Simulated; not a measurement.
# Electrostatic potential of P/Ni(111)

A slab of P/Ni(111) between vacuum on both sides (PBE, 6 × 6 k-points in the plane). The curve is the electrostatic potential energy of an electron, averaged over planes parallel to the surface; zero is the Fermi level.

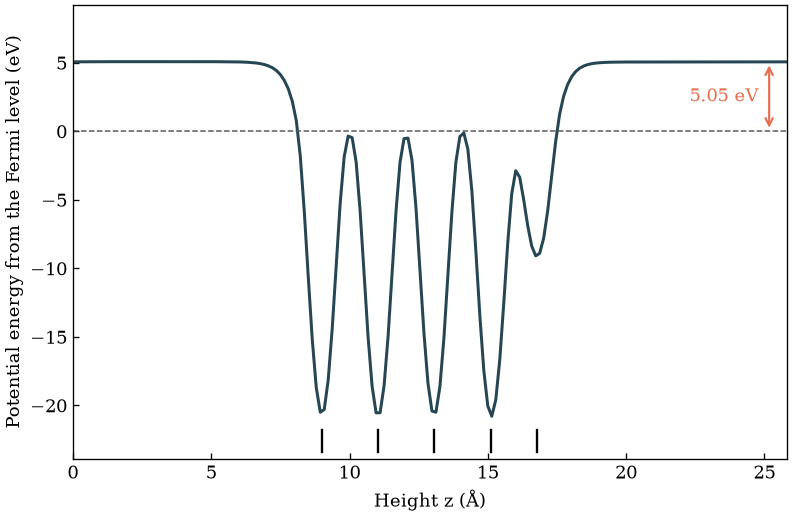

Away from the slab the potential is flat, and its height above the Fermi level is the work function: 5.05 eV on the upper face and 5.07 eV on the lower one. The ticks at the foot mark the five atomic layers, the adsorbate among them, 7.8 Å from the first to the last. There is one P atom to 10.7 Å² of surface. P sits on the upper face alone, in fcc hollows; whether it would rather sit elsewhere isn't told here. The lower face is bare. Near the atoms the curve depends on how their cores are smoothed; only its flat parts count here. With so few layers the work function can still change by about a tenth of an eV as the slab grows.

Unless a measurement is named, the values are calculated.

Cost of the run (relaxation of atoms and DOS, PBE, spin-polarised, Ni8P, 18 atoms, k-mesh 6×6×1, cutoff 420 eV): 11 min of wall time on 4 threads of Arm Neoverse V2, shared host.
